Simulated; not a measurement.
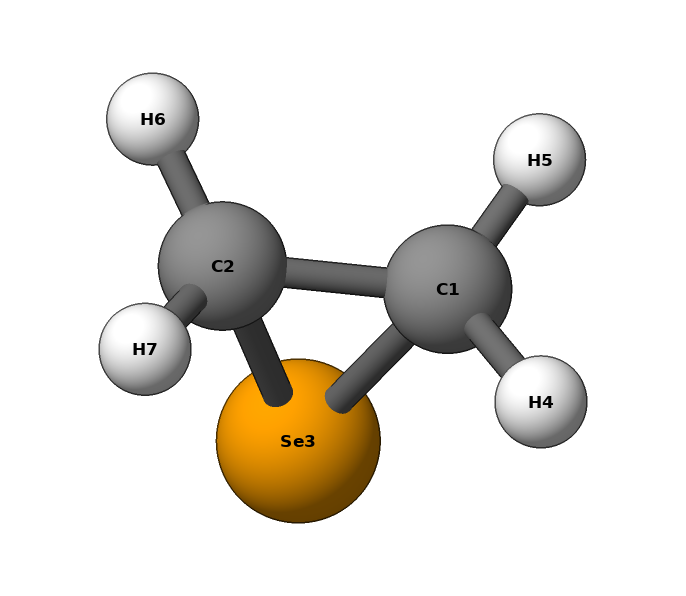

The questions are on Mulliken charges. Geometry: relaxed with PBE0-D4/def2-TZVP with one coordinate held away from its value at the minimum. Properties computed with RKS PBE0-D4/def2-TZVP.

Give the Mulliken charges atom by atom.

| atom | value (e) |
| --- | --- |
| C1 | −0.27 |
| C2 | −0.25 |
| Se3 | −0.07 |
| H4 | 0.14 |
| H5 | 0.15 |
| H6 | 0.15 |
| H7 | 0.15 |

Mulliken values depend strongly on the basis set and can even reverse the polarity of a bond.

Cost: the run behind this (7 atoms in its input) needed 16 s of wall time on 2 threads (processor not recorded). The program was a development build.
